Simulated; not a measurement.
## Electronic structure of BiN in real space

Input

```
crystal:
  lattice:
    - [5.5421020584, 0.0, 0.0]
    - [0.0, 5.5421020584, 0.0]
    - [0.0, 0.0, 10.047106224]
  atoms:
    - { symbol: Bi, position: [0.5, 0.0, 0.1156770612] }
    - { symbol: Bi, position: [0.0, 0.5, 0.1156770612] }
    - { symbol: Bi, position: [0.5, 0.5, 0.9607512947] }
    - { symbol: Bi, position: [0.5, 0.5, 0.2706028277] }
    - { symbol: "N", position: [0.5983856974, 0.0, 0.6156770612] }
    - { symbol: "N", position: [0.4016143026, 0.0, 0.6156770612] }
    - { symbol: "N", position: [0.0, 0.5983856974, 0.6156770612] }
    - { symbol: "N", position: [0.0, 0.4016143026, 0.6156770612] }
basis:
  ecutwfc: 420
kpoints:
  mp_grid: { grid: [6, 6, 4] }
hamiltonian:
  xc: pbe
scf:
  occupations: { method: gaussian, width: 0.1 }
output:
  forces: true
  stress: true
  eigenvalues: true
  write_density: true
  write_potential: true
  elf: true
  volumetric_format: npy
relax:
  adjacent_minimum: "off"
  f_tol: 0.01
  max_steps: 30
  cell: { stress_tol: 0.1, fix: [volume] }
```

Command:

```sh
dft run input.yaml --threads 1 --pin off --max-ram 2560MiB --backend cpu --events-out ev --progress --plain --runs-dir out
```

Below, planes, directions and counts refer to the conventional cell (a = 5.59 Å, b = 5.59 Å, c = 9.86 Å, α = 90.00°, β = 90.00°, γ = 90.00°).

The fields are those of the relaxed geometry.

Space group P4/mmm; a generated structure, not necessarily the stable one; changed on purpose from its base cell (volume × 0.91, shape and atoms relaxed).

Level of theory: DFT PBE, scalar-relativistic, plane waves, PAW.

In a PAW calculation such maps are meaningful between the atoms, not at the nuclei.

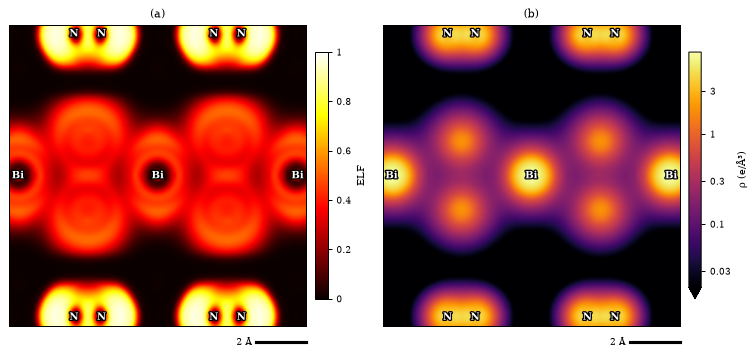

Figure 1. (a) electron localisation function; (b) valence pseudo-density on the (011̄) plane of the conventional cell.

Describe what can be read from this map.

- The section cuts through Bi and N sites.
- Atoms just off the plane (Bi, 0.8 Å away) can leave unmarked features too.
- N–N (1.10 Å): ρ at the midpoint is about 4.5 e/Å³; the ELF peaks at about 0.85 between the atoms.
- The density dies away to nearly zero in the voids.
- The ELF also peaks beside N, away from the bonds: lone-pair regions.

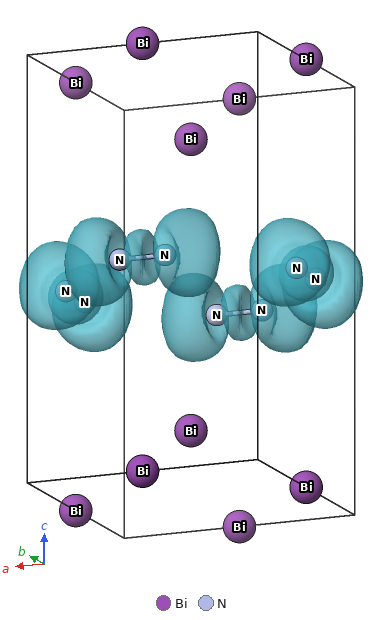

Figure 2. Isosurface of the electron localisation function at 0.75 (cyan), seen at an oblique angle. Only the valence region is drawn (cores and ρ < 0.01 e/Å³ removed). Sticks mark near contacts.

What do the ELF domains correspond to?

The ELF exceeds this value in two regions between bonded N–N atoms and four lobes on N, pointing away from the bonds (lone pairs), counted in one cell of 8 atoms. Regions shared between cells count once.


 Bi–Bi (3.15 Å): the ELF is about 0.45 at the midpoint.

Metal or insulator at this level of theory?

It is gapless in this calculation (a metal or semimetal).

Run time: the PBE fixed-volume relaxation behind this (8 atoms in its input) needed 3.3 min of wall time on one thread of Arm Neoverse V1, with a peak memory of 0.69 GiB. The host was shared, and the program was a development build.
